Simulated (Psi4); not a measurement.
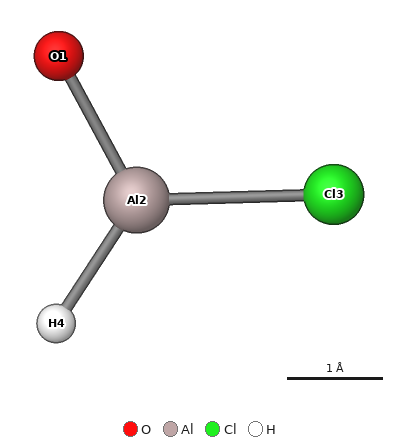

Fig. 1: The structure (ball-and-stick view, seen on its broad side; atoms are numbered from 1 in the order of the input). Sticks mark near contacts.

Run report: AlHClO, energy and gradient calculation

The run: energy and gradient calculation of AlHClO, multiplicity 2. Method and program: HF/def2-SVPD, UHF (Psi4 1.11).

The geometry comes from this level: PBE0-D4/def2-TZVP.

Input (calc.inp):
```
memory 1600 mb

molecule {
  0 2
  O      0.290600    -1.035900     1.350600
  Al     0.118400     0.049000     0.015600
  Cl    -1.573200    -0.210600    -1.168800
  H      1.219700     1.137300    -0.217800
  units angstrom
  symmetry c1
}

set basis def2-SVPD
set reference uhf
set scf_type df
set guess gwh

energy_value = gradient("hf")
print_variables()
```

Hardware: 1 thread of Intel Xeon (Sapphire Rapids), 16 GiB of memory available, shared host.

Command:
```bash
psi4 -i calc.inp -o calc.out -n 1
```

Output:
```
Psi4 1.11 release

gradient() will perform analytic gradient computation.

   => Loading Basis Set <=

    Name: DEF2-SVPD
    Role: ORBITAL
    Keyword: BASIS

         ---------------------------------------------------------
                                   SCF
                              UHF Reference
                        1 Threads,   1525 MiB Core
         ---------------------------------------------------------

  ==> Geometry <==

    Molecular point group: c1
    Full point group: C1

    Geometry (in Angstrom), charge = 0, multiplicity = 2:

       Center              X                  Y                   Z               Mass
    ------------   -----------------  -----------------  -----------------  -----------------
         O            0.872477095873    -0.764026327642     1.592103476960    15.994914619570
         AL           0.700277095873     0.320873672358     0.257103476960    26.981538530000
         CL          -0.991322904127     0.061273672358    -0.927296523040    34.968852682000
         H            1.801577095873     1.409173672358     0.023703476960     1.007825032230

  Running in c1 symmetry.

  Rotational constants: A =      0.84195  B =      0.13001  C =      0.11262 [cm^-1]
  Rotational constants: A =  25241.04701  B =   3897.57689  C =   3376.23773 [MHz]
  Nuclear repulsion =  118.890581239465817

  Charge       = 0
  Multiplicity = 2
  Electrons    = 39
  Nalpha       = 20
  Nbeta        = 19

  ==> Algorithm <==

  SCF Algorithm Type is DF.
  DIIS enabled.
  MOM disabled.
  Fractional occupation disabled.
  Guess Type is GWH.
  Energy threshold   = 1.00e-08
  Density threshold  = 1.00e-08
  Integral threshold = 1.00e-12

  ==> Primary Basis <==

  Basis Set: DEF2-SVPD
    Blend: DEF2-SVPD
    Number of shells: 34
    Number of basis functions: 82
    Number of Cartesian functions: 88
    Spherical Harmonics?: true
    Max angular momentum: 2

   => Loading Basis Set <=

    Name: (DEF2-SVPD AUX)
    Role: JKFIT
    Keyword: DF_BASIS_SCF

  ==> Integral Setup <==

  DFHelper Memory: AOs need 0.020 GiB; user supplied 1.118 GiB.
  SCF_SUBTYPE=INCORE selected. In-core MEM_DF algorithm will be used.
  Using in-core AOs.

  ==> MemDFJK: Density-Fitted J/K Matrices <==

    J tasked:                   Yes
    K tasked:                   Yes
    wK tasked:                   No
    Memory [MiB]:              1144
    Algorithm:                 Core
    Schwarz Cutoff:           1E-12
    Mask sparsity (%):       0.8328
    Fitting Condition:        1E-10

   => Auxiliary Basis Set <=

  Basis Set: (DEF2-SVPD AUX)
    Blend: DEF2-UNIVERSAL-JKFIT
    Number of shells: 107
    Number of basis functions: 351
    Number of Cartesian functions: 423
    Spherical Harmonics?: true
    Max angular momentum: 4

  Minimum eigenvalue in the overlap matrix is 7.9805008577E-04.
  Reciprocal condition number of the overlap matrix is 1.3397414860E-04.
    Using symmetric orthogonalization.

  ==> Pre-Iterations <==

  SCF Guess: Generalized Wolfsberg-Helmholtz applied to core Hamiltonian.

   -------------------------------------------------------
    Irrep   Nso     Nmo     Nalpha   Nbeta   Ndocc  Nsocc
   -------------------------------------------------------
     A         82      82      20      19      19       1
   -------------------------------------------------------
    Total      82      82      20      19      19       1
   -------------------------------------------------------

  ==> Iterations <==

                           Total Energy        Delta E     RMS |[F,P]|

   @DF-UHF iter   1:  -771.11930399580456   -7.71119e+02   8.47855e-02 ADIIS/DIIS
   @DF-UHF iter   2:  -776.31268159614524   -5.19338e+00   9.26553e-03 ADIIS/DIIS
   @DF-UHF iter   3:  -776.59536798114084   -2.82686e-01   4.44921e-03 ADIIS/DIIS
   @DF-UHF iter   4:  -776.65280598892286   -5.74380e-02   8.93126e-04 ADIIS/DIIS
   @DF-UHF iter   5:  -776.65793721434511   -5.13123e-03   2.85163e-04 ADIIS/DIIS
   @DF-UHF iter   6:  -776.65894709649717   -1.00988e-03   1.39517e-04 ADIIS/DIIS
   @DF-UHF iter   7:  -776.65928489785961   -3.37801e-04   9.37843e-05 DIIS
   @DF-UHF iter   8:  -776.65951857390269   -2.33676e-04   7.44609e-05 DIIS
   @DF-UHF iter   9:  -776.65975431385652   -2.35740e-04   5.87212e-05 DIIS
   @DF-UHF iter  10:  -776.65999726595157   -2.42952e-04   3.93563e-05 DIIS
   @DF-UHF iter  11:  -776.66012237155769   -1.25106e-04   2.10980e-05 DIIS
   @DF-UHF iter  12:  -776.66014989316795   -2.75216e-05   1.32565e-05 DIIS
   @DF-UHF iter  13:  -776.66015627875981   -6.38559e-06   1.18799e-05 DIIS
   @DF-UHF iter  14:  -776.66016233818743   -6.05943e-06   1.12867e-05 DIIS
   @DF-UHF iter  15:  -776.66017338646566   -1.10483e-05   1.04728e-05 DIIS
   @DF-UHF iter  16:  -776.66020449445568   -3.11080e-05   8.07007e-06 DIIS
   @DF-UHF iter  17:  -776.66022617046190   -2.16760e-05   5.64978e-06 DIIS
   @DF-UHF iter  18:  -776.66023171102506   -5.54056e-06   3.36982e-06 DIIS
   @DF-UHF iter  19:  -776.66023524764489   -3.53662e-06   2.19320e-06 DIIS
   @DF-UHF iter  20:  -776.66023528832875   -4.06839e-08   5.71702e-07 DIIS
   @DF-UHF iter  21:  -776.66023530349787   -1.51691e-08   2.68743e-07 DIIS
   @DF-UHF iter  22:  -776.66023530467294   -1.17507e-09   1.22645e-07 DIIS
   @DF-UHF iter  23:  -776.66023530537302   -7.00084e-10   5.09400e-08 DIIS
   @DF-UHF iter  24:  -776.66023530554003   -1.67006e-10   2.34640e-08 DIIS
   @DF-UHF iter  25:  -776.66023530556379   -2.37605e-11   1.36062e-08 DIIS
   @DF-UHF iter  26:  -776.66023530556913   -5.34328e-12   4.61625e-09 DIIS
  Energy and wave function converged.

  ==> Post-Iterations <==

   @Spin Contamination Metric:   7.700385023E-03
   @S^2 Expected:                7.500000000E-01
   @S^2 Observed:                7.577003850E-01
   @S   Expected:                5.000000000E-01
   @S   Observed:                5.000000000E-01

    Orbital Energies [Eh]
    ---------------------

    Alpha Occupied:

       1A   -104.806454     2A    -58.521574     3A    -20.618660
       4A    -10.568602     5A     -8.043007     6A     -8.041013
       7A     -8.040887     8A     -4.950484     9A     -3.269876
      10A     -3.268651    11A     -3.266962    12A     -1.324909
      13A     -1.096071    14A     -0.653569    15A     -0.629479
      16A     -0.558724    17A     -0.556825    18A     -0.501421
      19A     -0.486489    20A     -0.473941

    Alpha Virtual:

      21A      0.048053    22A      0.057200    23A      0.095877
      24A      0.101607    25A      0.123664    26A      0.141978
      27A      0.149251    28A      0.155153    29A      0.158309
      30A      0.182191    31A      0.200787    32A      0.219437
      33A      0.222179    34A      0.261351    35A      0.266658
      36A      0.277282    37A      0.284144    38A      0.334484
      39A      0.346258    40A      0.365731    41A      0.367063
      42A      0.390833    43A      0.403424    44A      0.422704
      45A      0.444352    46A      0.476401    47A      0.508733
      48A      0.519101    49A      0.588273    50A      0.631551
      51A      0.648574    52A      0.658828    53A      0.681848
      54A      0.795510    55A      0.808007    56A      0.821735
      57A      0.838593    58A      0.933656    59A      0.943336
      60A      0.984553    61A      1.027081    62A      1.151440
      63A      1.229829    64A      1.232172    65A      1.256475
      66A      1.284265    67A      1.304430    68A      1.388154
      69A      1.412446    70A      1.440617    71A      1.496962
      72A      1.676727    73A      1.718541    74A      1.965643
      75A      1.976640    76A      2.050489    77A      2.381538
      78A      3.101483    79A      3.104314    80A      3.149278
      81A      3.168323    82A      3.428409

    Beta Occupied:

       1A   -104.806339     2A    -58.522037     3A    -20.578653
       4A    -10.568479     5A     -8.042683     6A     -8.040974
       7A     -8.040675     8A     -4.951238     9A     -3.270535
      10A     -3.269367    11A     -3.267641    12A     -1.162224
      13A     -1.094339    14A     -0.604141    15A     -0.536577
      16A     -0.509890    17A     -0.505021    18A     -0.482910
      19A     -0.470243

    Beta Virtual:

      20A      0.039259    21A      0.050569    22A      0.058373
      23A      0.099439    24A      0.114587    25A      0.124017
      26A      0.146935    27A      0.149003    28A      0.157526
      29A      0.159926    30A      0.182561    31A      0.216784
      32A      0.222612    33A      0.226068    34A      0.265425
      35A      0.267970    36A      0.284562    37A      0.302914
      38A      0.346356    39A      0.359020    40A      0.365916
      41A      0.379002    42A      0.391722    43A      0.403500
      44A      0.424220    45A      0.453033    46A      0.481258
      47A      0.508375    48A      0.525477    49A      0.601273
      50A      0.642617    51A      0.659929    52A      0.661009
      53A      0.691200    54A      0.801870    55A      0.810086
      56A      0.822721    57A      0.841665    58A      0.944105
      59A      0.945154    60A      0.991245    61A      1.033830
      62A      1.156369    63A      1.230187    64A      1.233741
      65A      1.257269    66A      1.304470    67A      1.321781
      68A      1.398595    69A      1.423433    70A      1.465057
      71A      1.587972    72A      1.711740    73A      1.728981
      74A      1.966594    75A      1.998414    76A      2.057121
      77A      2.383362    78A      3.188597    79A      3.213192
      80A      3.220034    81A      3.255555    82A      3.471387

    Final Occupation by Irrep:
              A
    DOCC [    19 ]
    SOCC [     1 ]
    NA   [    20 ]
    NB   [    19 ]

  @DF-UHF Final Energy:  -776.66023530556913

   => Energetics <=

    Nuclear Repulsion Energy =            118.8905812394658170
    One-Electron Energy =               -1312.7000686474195845
    Two-Electron Energy =                 417.1492521023847075
    Total Energy =                       -776.6602353055691310

  UHF NO Occupations:
  HONO-2 :   18  A 1.9986412
  HONO-1 :   19  A 1.9982439
  HONO-0 :   20  A 1.0000000
  LUNO+0 :   21  A 0.0017561
  LUNO+1 :   22  A 0.0013588
  LUNO+2 :   23  A 0.0006264
  LUNO+3 :   24  A 0.0001068

Computation Completed

Properties will be evaluated at   0.000000,   0.000000,   0.000000 [a0]

Properties computed using the SCF density matrix

 Multipole Moments:

 ------------------------------------------------------------------------------------
     Multipole            Electronic (a.u.)      Nuclear  (a.u.)        Total (a.u.)
 ------------------------------------------------------------------------------------

 L = 1.  Multiply by 2.5417464519 to convert [e a0] to [Debye]
 Dipole X            :         -1.6329372            1.9511550            0.3182177
 Dipole Y            :         -0.4844819            0.9637097            0.4792278
 Dipole Z            :         -0.8878812            0.6403065           -0.2475747
 Magnitude           :                                                    0.6262708

 ------------------------------------------------------------------------------------

	total time  =          1 seconds =       0.02 minutes

         ------------------------------------------------------------
                                   SCF GRAD
         ------------------------------------------------------------

  ==> Geometry <==

    Molecular point group: c1
    Full point group: C1

    Geometry (in Angstrom), charge = 0, multiplicity = 2:

       Center              X                  Y                   Z               Mass
    ------------   -----------------  -----------------  -----------------  -----------------
         O            0.872477095873    -0.764026327642     1.592103476960    15.994914619570
         AL           0.700277095873     0.320873672358     0.257103476960    26.981538530000
         CL          -0.991322904127     0.061273672358    -0.927296523040    34.968852682000
         H            1.801577095873     1.409173672358     0.023703476960     1.007825032230

  Nuclear repulsion =  118.890581239465817

  ==> Basis Set <==

  Basis Set: DEF2-SVPD
    Blend: DEF2-SVPD
    Number of shells: 34
    Number of basis functions: 82
    Number of Cartesian functions: 88
    Spherical Harmonics?: true
    Max angular momentum: 2

  ==> DFJKGrad: Density-Fitted SCF Gradients <==

    Gradient:                    1
    J tasked:                  Yes
    K tasked:                  Yes
    wK tasked:                  No
    Integrals threads:           1
    Memory [MiB]:             1144
    Schwarz Cutoff:          1E-12
    Fitting Condition:       1E-10

   => Auxiliary Basis Set <=

  Basis Set: (DEF2-SVPD AUX)
    Blend: DEF2-UNIVERSAL-JKFIT
    Number of shells: 107
    Number of basis functions: 351
    Number of Cartesian functions: 423
    Spherical Harmonics?: true
    Max angular momentum: 4

  -Total Gradient:
     Atom            X                  Y                   Z
    ------   -----------------  -----------------  -----------------
       1       -0.000661447939     0.004459610150    -0.005446382123
       2       -0.007733005658    -0.006996428829     0.000931031604
       3        0.006093290597     0.000688057327     0.004537177350
       4        0.002301162987     0.001848761352    -0.000021826839

	total time  =          0 seconds =       0.00 minutes

  Variable Map:
  ----------------------------------------------------------------------------
  "CURRENT ENERGY"           =>    -776.660235305569
  "CURRENT REFERENCE ENERGY" =>    -776.660235305569
  "DD SOLVATION ENERGY"      =>       0.000000000000
  "HF KINETIC ENERGY"        =>     776.237807423975
  "HF POTENTIAL ENERGY"      =>   -1552.898042729544
  "HF TOTAL ENERGY"          =>    -776.660235305569
  "HF VIRIAL RATIO"          =>       2.000544199055
  "NUCLEAR REPULSION ENERGY" =>     118.890581239466
  "ONE-ELECTRON ENERGY"      =>   -1312.700068647420
  "PCM POLARIZATION ENERGY"  =>       0.000000000000
  "PE ENERGY"                =>       0.000000000000
  "SCF ITERATION ENERGY"     =>    -776.660235305569
  "SCF ITERATIONS"           =>      26.000000000000
  "SCF TOTAL ENERGY"         =>    -776.660235305569
  "TWO-ELECTRON ENERGY"      =>     417.149252102385

  Array Variable Map:
  ----------------------------------------------------------------------------
  "CURRENT DIPOLE"           =>       0.318217732122 ... -0.247574710998 1 by 3
  "CURRENT GRADIENT"         =>      -0.000661447939 ... -0.000021826839 4 by 3
  "HF TOTAL GRADIENT"        =>      -0.000661447939 ... -0.000021826839 4 by 3
  "SCF DIPOLE"               =>       0.318217732122 ... -0.247574710998 1 by 3
  "SCF TOTAL ENERGIES"       =>    -771.119303995805 ... -776.660235305569 1 by 26
  "SCF TOTAL GRADIENT"       =>      -0.000661447939 ... -0.000021826839 4 by 3

    Psi4 run time: 0:00:01.42
```

Summary:

| quantity | value |
| --- | --- |
| outcome | converged |
| total energy | −776.660235 hartree |
| basis functions | 82 |
| largest force | 0.538 eV/Å |
| ⟨S²⟩ | 0.758 |
| dipole moment | 1.59 D |
| wall time | 2.3 s |
| peak memory | 0.23 GiB |
